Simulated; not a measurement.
A series of calculations on C₂H₇Ga

Part 1: Relaxation

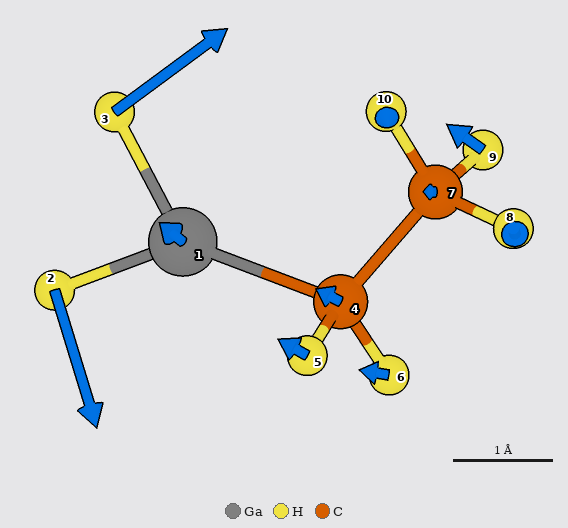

A relaxation of C₂H₇Ga. The starting structure is drawn; blue arrows show the displacements, magnified 3 times. The two geometries are superimposed by the best rigid fit.

Style: ball-and-stick. Shown from a free direction.

The run was meant to prepare an end point of a later path (reaction) calculation, from a guessed geometry; whether the relaxed structure still is that end point isn't judged here.

All numbers below come from an electronic-structure code, RKS PBE0-D4/def2-mTZVP. (no spin polarisation; force threshold 0.03 eV/Å; at most 50 steps)

### Which element moves most?

Hydrogen: up to 0.50 Å, against 0.12 Å for gallium.

### What did the optimiser do to the structure, and how much energy did it gain?

The largest move after the best rigid fit is that of H2, 0.50 Å. By element the largest moves are H 0.50 Å, Ga 0.12 Å, C 0.10 Å. Among the contacts that change: Ga1–H2 1.553 → 1.579 Å, Ga1–C4 1.956 → 1.978 Å. Bond angles that change, for instance: H2–Ga1–H3 76.9° → 118.9°, H2–Ga1–C4 143.3° → 120.3°, H3–Ga1–C4 139.8° → 120.7°. Over 7 geometry steps the energy falls by 85.8 kJ/mol. The largest force component goes from 1.8 to 0.0047 eV/Å. The run took 20 s on 2 threads of Arm Neoverse V1, on a shared host, peak memory 0.19 GiB.

Part 2: Relaxation

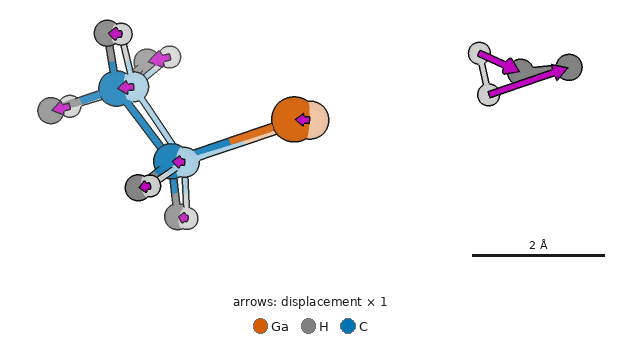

A relaxation of C2H7Ga. The starting structure is drawn faded, the final one solid; purple arrows show the displacements, at their true length. The two geometries are superimposed by the best rigid fit.

Style: ball-and-stick. Shown at a tilt.

The run was meant to prepare an end point of a later path (reaction) calculation, from a guessed geometry; whether the relaxed structure still is that end point isn't judged here.

Computed with RKS PBE0-D4/def2-mTZVP.

Input file:
```yaml
crystal:
  periodic: [false, false, false]
  atoms:
    - { symbol: Ga, position_ang: [-0.156705, 0.140534, -0.058009] }
    - { symbol: H, position_ang: [2.01218, -0.054592, 1.682026] }
    - { symbol: H, position_ang: [2.379957, -0.023156, 1.083113] }
    - { symbol: C, position_ang: [-1.926919, 0.014586, -1.111222] }
    - { symbol: H, position_ang: [-2.437525, -0.929903, -0.866716] }
    - { symbol: H, position_ang: [-2.633384, 0.812576, -0.843088] }
    - { symbol: C, position_ang: [-1.610692, 0.067114, -2.606912] }
    - { symbol: H, position_ang: [-2.473192, -0.154873, -3.244913] }
    - { symbol: H, position_ang: [-1.246927, 1.0555, -2.904569] }
    - { symbol: H, position_ang: [-0.828893, -0.649385, -2.892911] }
basis:
  gaussian: { orbitals: def2-mTZVP }
hamiltonian:
  xc: pbe0
  dispersion: d4
relax:
  f_tol: 0.03
  max_steps: 50
```

Launched with:
```bash
dft run input.yaml --threads 2 --pin off --max-ram 3072MiB --backend cpu --events-out ev --progress --plain --runs-dir out
```

Which element moves most?

Hydrogen: up to 1.30 Å, against 0.27 Å for carbon.

Describe the change and its energy.

The energy falls by 0.368 eV in 10 accepted moves (13 points after the start). The largest force component goes from 1.5 to 0.025 eV/Å. The line search rejected the trial steps at points 7, 10, 12 of the run, counted from 0. The atom that moves furthest after the best rigid fit is H2 (1.30 Å). Largest moves by element: H 1.30 Å, C 0.27 Å, Ga 0.24 Å. Near-neighbour distances that change, for instance: H2–H3 0.704 → 0.746 Å, Ga1–C4 2.064 → 2.051 Å. Among the angles between lasting bonds that change: Ga1–C4–C7 108.6° → 112.5°, Ga1–C4–H6 112.5° → 109.0°. Cost: 32 s on 2 threads of Arm Neoverse V1 (shared host), peak memory 0.19 GiB.

Limits of the set-up: the start holds two separate molecules, 2.8 Å apart at their closest, whose relative position is a soft coordinate.

Part 3: Path

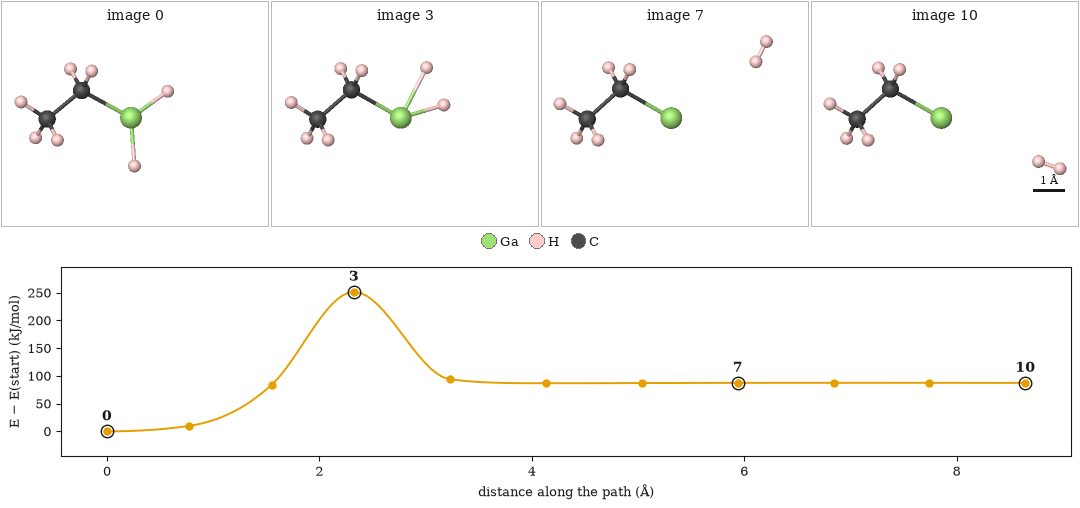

NEB run on C2H7Ga. Images are numbered from 0 (start) to 10 (end). The picture is a ball-and-stick view, seen at a tilt.

Computed with an electronic-structure code, RKS PBE0-D4/def2-mTZVP. Run with 9 movable images; climbing image; force threshold 0.05 eV/Å; iteration limit 60; starting path through a guess of the saddle point.

### Describe the mechanism and the energy profile.

Breaking: 2 Ga–H (1.58 → 3.55–4.30 Å). Forming: H–H (2.72 → 0.75 Å). Forward barrier 251.6 kJ/mol, backward barrier 164.1 kJ/mol, with image 3 at the top; the reaction energy is +87.4 kJ/mol. The band is converged. At the top, the vibrational analysis gives one imaginary mode (1283i cm⁻¹), as a transition state must have.
